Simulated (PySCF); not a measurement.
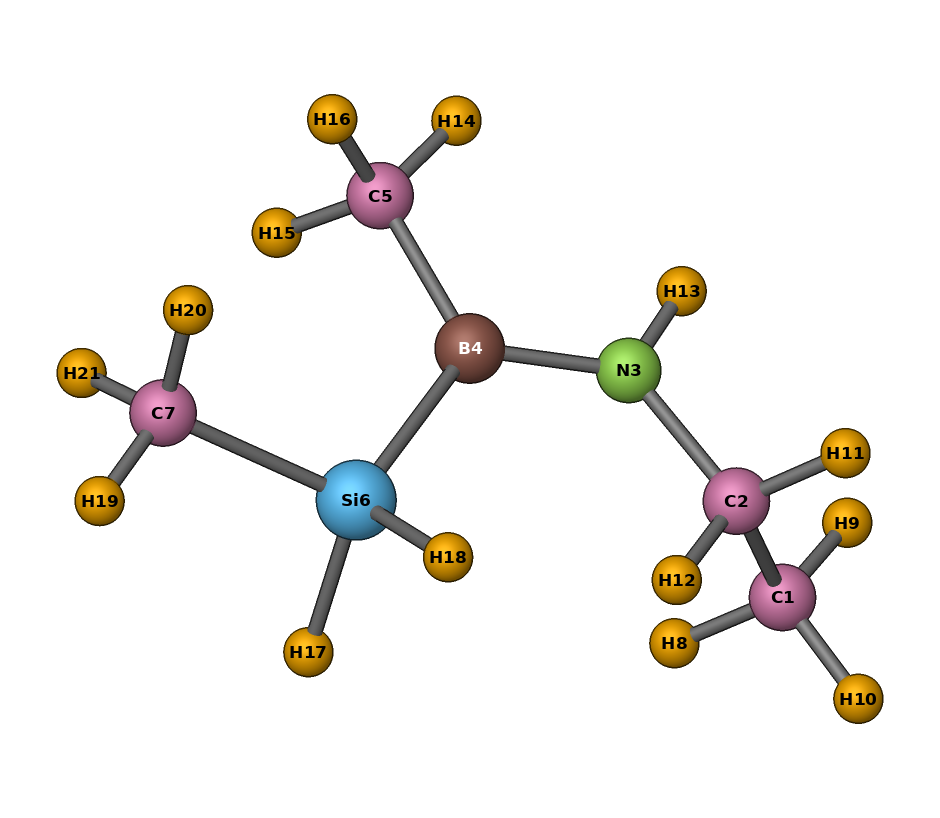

The questions are on Hirshfeld charges. Computed geometry: GFN2-xTB optimisation. No frequency run is at hand to confirm it as a minimum. Properties computed with PBE0/pcSseg-1, gas phase (PySCF 2.14.0).

List the Hirshfeld charges.

```json
{"atom": "C1", "value (e)": "−0.12"}
{"atom": "C2", "value (e)": "−0.01"}
{"atom": "N3", "value (e)": "−0.15"}
{"atom": "B4", "value (e)": "0.08"}
{"atom": "C5", "value (e)": "−0.20"}
{"atom": "Si6", "value (e)": "0.25"}
{"atom": "C7", "value (e)": "−0.21"}
{"atom": "H8", "value (e)": "0.04"}
{"atom": "H9", "value (e)": "0.04"}
{"atom": "H10", "value (e)": "0.05"}
{"atom": "H11", "value (e)": "0.04"}
{"atom": "H12", "value (e)": "0.05"}
{"atom": "H13", "value (e)": "0.12"}
{"atom": "H14", "value (e)": "0.03"}
{"atom": "H15", "value (e)": "0.04"}
{"atom": "H16", "value (e)": "0.04"}
{"atom": "H17", "value (e)": "−0.09"}
{"atom": "H18", "value (e)": "−0.09"}
{"atom": "H19", "value (e)": "0.04"}
{"atom": "H20", "value (e)": "0.04"}
{"atom": "H21", "value (e)": "0.04"}
```

The geometry is semi-empirical. Around B, Si such bond lengths and angles can be off by a tenth of an ångström or more and by several degrees, and values that hang on the shape move with them.

Time and hardware: a run of the PBE0/pcSseg-1 NMR shielding calculation behind this (21 atoms in its input) took 58 s of wall time on one thread of Arm Neoverse N1, with a peak memory of 0.91 GiB. The host was shared, so the time is rough.
